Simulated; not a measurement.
# Barriers and T(E) in Si/MgBr2/Ca, part 3 of 5

Wanted: barrier heights, local density of states and T(E) for Si/MgBr2/Ca. The semiconductor is Si diamond(111), undoped, with its far face capped by hydrogen, and the metal is Ca fcc(111), with MgBr2 1T layers between them (two layers in the relaxed core). After relaxation the nearest pair at the metal is Ca–Br at 3.40 Å, along the normal. The common net has a side of 3.83 Å, which strains the semiconductor by -1.0 %, the layer between by +0.0 % and the metal by -1.9 %, against typed lattice constants near PBE's. The first steps treat the bulk crystals alone.

PBE+D3(BJ) DFT, plane waves, PAW files (the session's first sound run).

So far: The starting structure; The strained electrode, 6 atoms, electrode Si diamond(111); Layer spacing of the electrode, 3 atoms, electrode Ca fcc(111).

## (4) Relaxation

System of this step: Si/MgBr2/Ca. The cell holds 18 atoms: 6 Si, 4 Br, 2 Mg, 5 Ca and 1 H. Cell: a = 3.830 Å, b = 3.830 Å, c = 51.130 Å, α = 90.0°, β = 90.0°, γ = 120.0°. Vacuum lies along c.

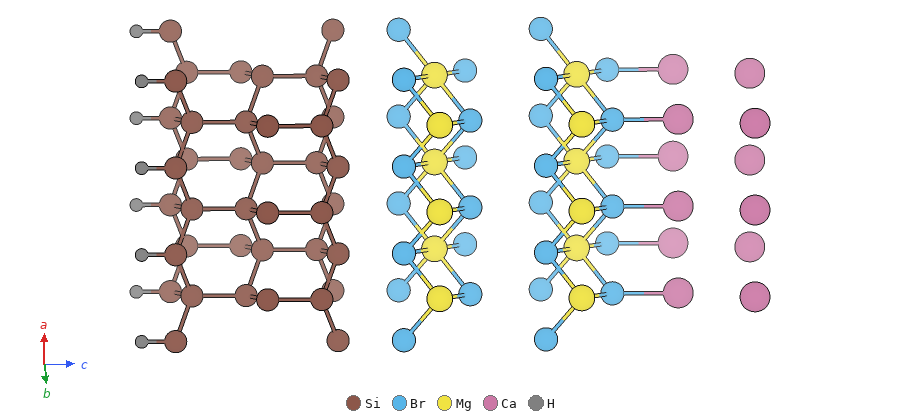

The cell of this step (silicon brown, bromine blue, magnesium yellow, calcium pink, hydrogen grey). Drawn is a stretch of 27 Å of the 37 Å that the atoms span along c, seen along the normal of the ac plane, with neighbouring cells across it.

The bonds at the contact set its dipole, and with it the barrier heights, so the interface is relaxed first in a short slab. The dipole correction removes the field between the unlike outer faces.

Input file input.yaml:

```yaml
crystal:
  lattice:
    - [3.83, 0.0, 0.0]
    - [-1.915, 3.3168772965, 0.0]
    - [0.0, 0.0, 51.1297542148]
  atoms:
    - { symbol: Si, position: [0.0, 0.0, 0.1564646676] }
    - { symbol: Si, position: [0.33333333, 0.66666667, 0.1720121354] }
    - { symbol: Si, position: [0.33333333, 0.66666667, 0.2186545387] }
    - { symbol: Si, position: [0.66666667, 0.33333333, 0.2342020064] }
    - { symbol: Si, position: [0.66666667, 0.33333333, 0.2808444097] }
    - { symbol: Si, position: [0.0, 0.0, 0.2963918774] }
    - { symbol: Br, position: [0.0, 0.0, 0.3531103195] }
    - { symbol: Mg, position: [0.66666667, 0.33333333, 0.3824474446] }
    - { symbol: Br, position: [0.33333333, 0.66666667, 0.4117845698] }
    - { symbol: Br, position: [0.0, 0.0, 0.4755439219] }
    - { symbol: Mg, position: [0.66666667, 0.33333333, 0.5048810471] }
    - { symbol: Br, position: [0.33333333, 0.66666667, 0.5342181723] }
    - { symbol: Ca, position: [0.33333333, 0.66666667, 0.5909366143] }
    - { symbol: Ca, position: [0.66666667, 0.33333333, 0.6540862938] }
    - { symbol: Ca, position: [0.0, 0.0, 0.7172359733] }
    - { symbol: Ca, position: [0.33333333, 0.66666667, 0.7803856528] }
    - { symbol: Ca, position: [0.66666667, 0.33333333, 0.8435353324] }
    - { symbol: H, position: [0.0, 0.0, 0.1271275425] }
kpoints:
  mp_grid: { grid: [8, 8, 1] }
scf:
  occupations: { method: fermi_dirac, width: 0.1 }
  max_iter: 150
hamiltonian:
  xc: pbe
  dispersion: d3bj
efield:
  axis: 3
  dipole_correction: true
relax:
  f_tol: 0.04
  max_steps: 60
output:
  forces: true
```

On the command line:

```bash
$ dft run input.yaml --threads 4 --pin off --max-ram 16384MiB --backend cpu --events-out ev --progress --plain --runs-dir out
```

Numbers of over 12 decimals in the logs are rounded to 6 here.

What it wrote:

```text
[...]
Crystal: 18 atoms, lattice volume = 649.534 Å³
Basis set: ecut = 420 eV, 12675 PW (Γ), exchange–correlation on 54×54×720 points (8 copies of the dense FFT grid, shifted against one another)
Bands: 80, of which v1, the nominal top of the filled ones, is band 62 counted from 1 (61 counted from 0)
Symmetry: 6 space group operations
[...]
k-points: 10 of 64 (time reversal used)
[...]
SCF iter   1: F=—  HF=-27906.955762 eV  |F-HF|=—  |Δ(HF+E_count)|=         —  Δρ=7.91e-3  dr2=7.88e1  ethr=1.77e-3  p=0.008 e·Å  D=2.10e-3 V/Å  ΔV_dip=-0.11 eV  dr2_dipole=9.96e1  V_vac-E_F(+/−)=3.11/3.23 eV  ⟨swp⟩=18.2  Hψ=5938  notcnv=0
efield: sawtooth ramp at fractional position 0.9353 (placed from the atoms, in the widest stretch of the axis that holds none; the zero of the levels goes with the place), width 0.1000; the density the first Hamiltonian is built on has a dipole p = 0.008 e·Å; the dipole correction subtracts the counter field D = 2.10e-3 V/Å, which shifts the + side's vacuum level by -0.11 eV against the − side's; the planar-averaged density in the ramp window peaks in size at 7.7e-4 e/Å³
[...]
SCF iter   2: F=—  HF=-27910.648786 eV  |F-HF|=—  |Δ(HF+E_count)|=    3.69e0  Δρ=1.98e-2  dr2=3.49e2  ethr=1.77e-3  p=0.141 e·Å  D=3.93e-2 V/Å  ΔV_dip=-2.01 eV  dr2_dipole=3.05e2  V_vac-E_F(+/−)=2.75/4.77 eV  ⟨swp⟩=8.6  Hψ=1981  notcnv=0  recentre
[...]
SCF iter  11: F=-27906.291951 eV  HF=-27906.291976 eV  |F-HF|=2.49e-5  |Δ(HF+E_count)|=   5.56e-6  Δρ=2.41e-5  dr2=2.63e-5  ethr=3.25e-8  p=0.089 e·Å  D=2.48e-2 V/Å  ΔV_dip=-1.27 eV  dr2_dipole=1.70e-6  V_vac-E_F(+/−)=3.04/4.33 eV  ⟨swp⟩=3.4  Hψ=2864  notcnv=0
WARN: efield: at this solve's end the planar-averaged density reaches 5.78e-4 e/Å³ inside the ramp window [0.9158, 0.0549] (bound 1e-5 e/Å³); the window's nearer edge stands 3.69 Å from this solve's nearest atom along the axis. Its work functions, free energy, forces, stress, dipole, levels and responses can be off, and this figure does not tell by how much. The cell may have no vacuum along `efield.axis`. A short vacuum, a low `basis.ecutwfc` or `basis.ecutrho_ratio` and negative occupations (`scf.occupations.method`) can put density there. See the manual's quickstart, § The vacuum guard
WARN: dispersion: an atom stands within reach of a switch of its C6 between two reference coordination numbers of its element: through that C6 alone, e_disp changes by 0.025 eV or more while the distances to its neighbours run over a stretch of 0.05 Å that contains this geometry (sites counted from 0 in the run's list of atoms or, in a supercell that it derives, in that cell's: here a list of 18) — site 5 (Si): coordination number 3.496 (about 3.35 to 3.64 with every neighbour 0.05 Å farther or nearer), switch near 3.404 between the references 3.868 (weight 0.66) and 2.941 (weight 0.34), e_disp changing by some 0.03 eV. [rest of the remark cut]
SCF 1 converged in 11 iterations: F = -27906.291951 eV  dr2 = 2.63e-5
[...]
relax step   1: F+E_penalty+E_count = -27906.29195097 eV  Δ(F+E_penalty+E_count) = +0.000e0 eV  max|allowed force component| = 1.437e0 eV/Å  Δτ_max = 0.0000 Å  (11 SCF iters, dr2 threshold 4.00e-5 eV, accepted)
[...]
SCF iter   1: F=—  HF=-27906.594123 eV  |F-HF|=—  |Δ(HF+E_count)|=         —  Δρ=3.45e-3  dr2=8.59e-1  ethr=7.17e-4  p=0.089 e·Å  D=2.48e-2 V/Å  ΔV_dip=-1.27 eV  dr2_dipole=9.21e-1  V_vac-E_F(+/−)=3.07/4.35 eV  ⟨swp⟩=1.0  Hψ=3049  notcnv=0
efield: sawtooth ramp at fractional position 0.9353 (handed on by an earlier solve), width 0.1000; the density the first Hamiltonian is built on has a dipole p = 0.089 e·Å; the dipole correction subtracts the counter field D = 2.48e-2 V/Å, which shifts the + side's vacuum level by -1.27 eV against the − side's; the planar-averaged density in the ramp window peaks in size at 5.3e-4 e/Å³
[...]
SCF iter   2: F=—  HF=-27906.574283 eV  |F-HF|=—  |Δ(HF+E_count)|=   1.98e-2  Δρ=1.06e-3  dr2=2.19e-1  ethr=6.99e-4  p=0.090 e·Å  D=2.51e-2 V/Å  ΔV_dip=-1.28 eV  dr2_dipole=2.14e-1  V_vac-E_F(+/−)=3.03/4.33 eV  ⟨swp⟩=2.5  Hψ=952  notcnv=0
[...]
SCF iter   7: F=-27906.571336 eV  HF=-27906.571411 eV  |F-HF|=7.45e-5  |Δ(HF+E_count)|=   3.11e-5  Δρ=3.03e-5  dr2=5.38e-5  ethr=8.13e-8  p=0.094 e·Å  D=2.63e-2 V/Å  ΔV_dip=-1.35 eV  dr2_dipole=2.48e-5  V_vac-E_F(+/−)=3.04/4.40 eV  ⟨swp⟩=3.0  Hψ=2922  notcnv=0
[...]
SCF 2 converged in 7 iterations: F = -27906.571336 eV  dr2 = 5.38e-5
[...]
relax step   2: F+E_penalty+E_count = -27906.57133620 eV  Δ(F+E_penalty+E_count) = -2.794e-1 eV  max|allowed force component| = 4.651e-1 eV/Å  Δτ_max = 0.1947 Å  (7 SCF iters, dr2 threshold 1.00e-4 eV, accepted)
[...]
SCF iter   8: F=-27906.652218 eV  HF=-27906.652226 eV  |F-HF|=8.06e-6  |Δ(HF+E_count)|=   5.07e-6  Δρ=1.32e-5  dr2=8.88e-6  ethr=1.10e-8  p=0.098 e·Å  D=2.73e-2 V/Å  ΔV_dip=-1.39 eV  dr2_dipole=3.88e-7  V_vac-E_F(+/−)=3.01/4.42 eV  ⟨swp⟩=3.9  Hψ=2950  notcnv=0
[...]
SCF 3 converged in 8 iterations: F = -27906.652218 eV  dr2 = 8.88e-6
relax step   3: F+E_penalty+E_count = -27906.65221825 eV  Δ(F+E_penalty+E_count) = -8.088e-2 eV  max|allowed force component| = 2.393e-1 eV/Å  Δτ_max = 0.1945 Å  (8 SCF iters, dr2 threshold 1.35e-5 eV, accepted)
[...]
relax step   4: F+E_penalty+E_count = -27906.68616699 eV  Δ(F+E_penalty+E_count) = -3.395e-2 eV  max|allowed force component| = 1.172e-1 eV/Å  Δτ_max = 0.1930 Å  (8 SCF iters, dr2 threshold 6.00e-6 eV, accepted)
[...]
relax step   5: F+E_penalty+E_count = -27906.69426655 eV  Δ(F+E_penalty+E_count) = -8.100e-3 eV  max|allowed force component| = 6.181e-2 eV/Å  Δτ_max = 0.0699 Å  (8 SCF iters, dr2 threshold 3.29e-6 eV, accepted)
[...]
relax step   6: F+E_penalty+E_count = -27906.69934616 eV  Δ(F+E_penalty+E_count) = -5.080e-3 eV  max|allowed force component| = 8.054e-2 eV/Å  Δτ_max = 0.1048 Å  (11 SCF iters, accepted)
[...]
relax step   7: F+E_penalty+E_count = -27906.70105493 eV  Δ(F+E_penalty+E_count) = -1.709e-3 eV  max|allowed force component| = 6.476e-2 eV/Å  Δτ_max = 0.0626 Å  (9 SCF iters, dr2 threshold 1.80e-6 eV, accepted)
[...]
relax step   8: F+E_penalty+E_count = -27906.70186758 eV  Δ(F+E_penalty+E_count) = -8.126e-4 eV  max|allowed force component| = 2.766e-2 eV/Å  Δτ_max = 0.0567 Å  (8 SCF iters, dr2 threshold 2.71e-6 eV, accepted)
[...]
SCF iter   4: F=-27906.701869 eV  HF=-27906.701869 eV  |F-HF|=8.87e-8  |Δ(HF+E_count)|=   1.20e-8  Δρ=1.10e-6  dr2=8.35e-8  ethr=8.13e-11  p=0.100 e·Å  D=2.79e-2 V/Å  ΔV_dip=-1.42 eV  dr2_dipole=1.14e-8  V_vac-E_F(+/−)=2.96/4.41 eV  ⟨swp⟩=3.2  Hψ=2777  notcnv=0
[...]
SCF 9 converged in 4 iterations: F = -27906.701869 eV  dr2 = 8.35e-8
relax step   9: F+E_penalty+E_count = -27906.70186937 eV  Δ(F+E_penalty+E_count) = -1.793e-6 eV  max|allowed force component| = 2.765e-2 eV/Å  Δτ_max = 0.0000 Å  (4 SCF iters, accepted)
SCF converged after 4 iterations
Free energy (F): -27906.701869 eV
[...]
Internal energy: -27906.393798 eV  (E = F + TS)
E sigma→0 (E₀):  -27906.547834 eV
Entropy (-TS):   -0.308071 eV (-17.115 meV/atom)
Fermi energy:    3.572871 eV
Dipole field:    D = 0.027771 V/Å  (p = 0.099685 e·Å, saw-weighted, corrected)
Work function:   Φ+ = 2.9677 eV (in doubt: plateau slope 1.1e-1 eV/Å)   Φ− = 4.4074 eV
Levels:          The Fermi level and band energies are counted from a zero that moves with the ramp; work functions are not
Vacuum region:   at the solve's end the planar-averaged density reaches 6.81e-4 e/Å³ inside the ramp window [0.9158, 0.0549] (bound 1e-5 e/Å³)
[...]
--- Forces (eV/Å), atoms counted from 1 ---
  atom   1  Si    -0.00000000     0.00000000     0.00265281
  atom   2  Si     0.00000000    -0.00000000     0.00674497
  atom   3  Si    -0.00000000     0.00000000    -0.00743320
  atom   4  Si     0.00000000    -0.00000000     0.00623485
  atom   5  Si    -0.00000000     0.00000000    -0.00526749
  atom   6  Si     0.00000000    -0.00000000    -0.00290162
  atom   7  Br     0.00000000    -0.00000000    -0.02766033
  atom   8  Mg    -0.00000000     0.00000000     0.02382552
  atom   9  Br    -0.00000000     0.00000000     0.00428071
  atom  10  Br     0.00000000    -0.00000000    -0.01562417
  atom  11  Mg     0.00000000     0.00000000     0.01857354
  atom  12  Br    -0.00000000     0.00000000    -0.00126404
  atom  13  Ca    -0.00000000     0.00000000    -0.00853376
  atom  14  Ca    -0.00000000     0.00000000     0.00201823
  atom  15  Ca    -0.00000000     0.00000000     0.00053350
  atom  16  Ca     0.00000000    -0.00000000    -0.00044428
  atom  17  Ca     0.00000000    -0.00000000     0.00584860
  atom  18  H      0.00000000    -0.00000000    -0.00181304
  max |Σ_I F_I| component: 2.29e-4 eV/Å
--- Relaxed structure (9 steps of the walk, 9 accepted, 0 SCFs on fresh bases) ---
  F+E_penalty+E_count = -27906.70186937 eV   max|allowed force component| = 2.765e-2 eV/Å
  atoms:
    - { symbol: Si, position: [2.6997492582491923e-18, 0, 0.151000] }
    - { symbol: Si, position: [0.333333, 0.666667, 0.166008] }
    - { symbol: Si, position: [0.333333, 0.666667, 0.211972] }
    - { symbol: Si, position: [0.666667, 0.333333, 0.227008] }
    - { symbol: Si, position: [0.666667, 0.333333, 0.273260] }
    - { symbol: Si, position: [5.124859452256962e-18, 0, 0.286019] }
    - { symbol: Br, position: [-1.3102629409812506e-18, 0, 0.355762] }
    - { symbol: Mg, position: [0.666667, 0.333333, 0.384664] }
    - { symbol: Br, position: [0.333333, 0.666667, 0.414769] }
    - { symbol: Br, position: [-1.0910017930729933e-18, 0, 0.477752] }
    - { symbol: Mg, position: [0.666667, 0.333333, 0.506484] }
    - { symbol: Br, position: [0.333333, 0.666667, 0.536871] }
    - { symbol: Ca, position: [0.333333, 0.666667, 0.603313] }
    - { symbol: Ca, position: [0.666667, 0.333333, 0.662976] }
    - { symbol: Ca, position: [-3.335278760489028e-18, 0, 0.723987] }
    - { symbol: Ca, position: [0.333333, 0.666667, 0.785124] }
    - { symbol: Ca, position: [0.666667, 0.333333, 0.845307] }
    - { symbol: H, position: [2.737022817207438e-18, 0, 0.121587] }
```

Run time: 90 s. Hardware: 4 threads of Arm Neoverse V2, shared host; peak memory 1.5 GiB; 5.8 min of CPU time.

This run has no spin polarisation although its electron count is odd.

Relaxation path:

```
step  energy less that of the first step (eV)  largest force component (eV/Å)
   1                                   0.0000                          1.4375
   2                                  -0.2794                          0.4651
   3                                  -0.3603                          0.2393
   4                                  -0.3942                          0.1172
   5                                  -0.4023                          0.0618
   6                                  -0.4074                          0.0805
   7                                  -0.4091                          0.0648
   8                                  -0.4099                          0.0277
   9                                  -0.4099                          0.0276
```

Forces are held to the 6 operations that the run works with; a distortion that breaks them can't arise in this run.

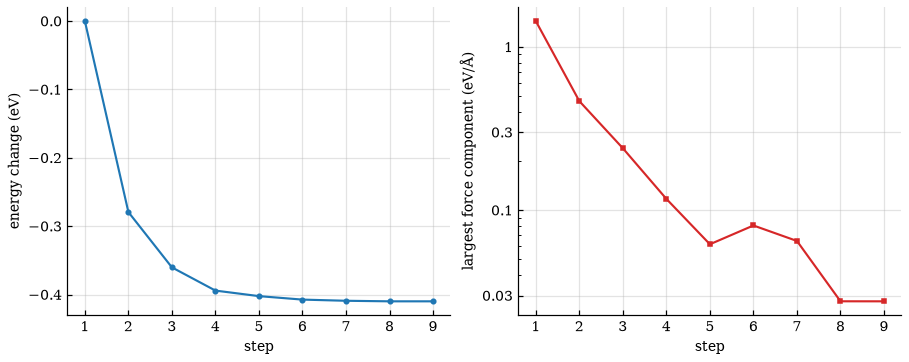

Energy and largest force along the relaxation.

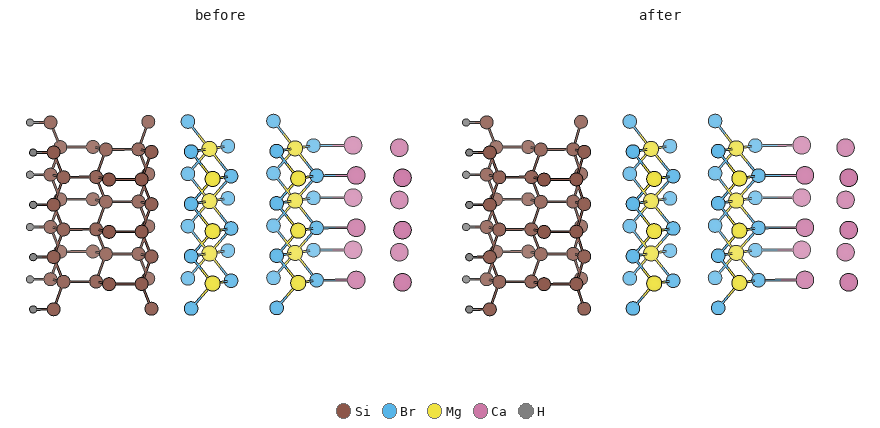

Before and after, at one scale. Drawn is a stretch of 27 Å of the 37 Å that the atoms span along c, seen along the normal of the ac plane, with neighbouring cells across it.

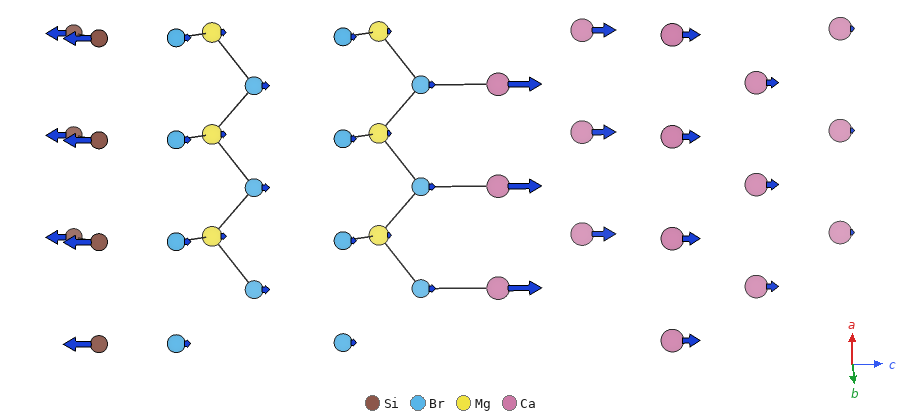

Displacements in the relaxation, exaggerated; the longest in the cell stands for 0.63 Å. Drawn is a stretch of 29 Å of the 37 Å that the atoms span along c and a slice 4 Å thick, seen along the normal of the ac plane, with neighbouring cells across it. Bonds to atoms that aren't drawn are left out.

The atoms that moved most (Å):

```
atom     dx     dy      dz  length
Ca13  0.000  0.000   0.633   0.633
 Si6  0.000  0.000  -0.530   0.530
Ca14  0.000  0.000   0.455   0.455
 Si5  0.000  0.000  -0.388   0.388
 Si4  0.000  0.000  -0.368   0.368
Ca15  0.000  0.000   0.345   0.345
 Si3  0.000  0.000  -0.342   0.342
 Si2  0.000  0.000  -0.307   0.307
```

Numbers from this step:

* free energy: -27906.7019 eV
* Fermi energy: 3.573 eV

The largest force component on a free atom ends at 0.028 eV/Å. At one or more of this run's solves the program warned of density in the dipole ramp over its bound, where dipole, forces and levels can be off.

[end of part 3 of 5]

[Logs are printed without paths, hosts, clocks, repeated set-up lines and the standing remarks that a program may print on its own settings, such as how far it seeks lower states.]

[Hosts, paths, dates, database ids (printed as entryN), source tags and the programs' standing remarks are cut or masked in the printed files.]
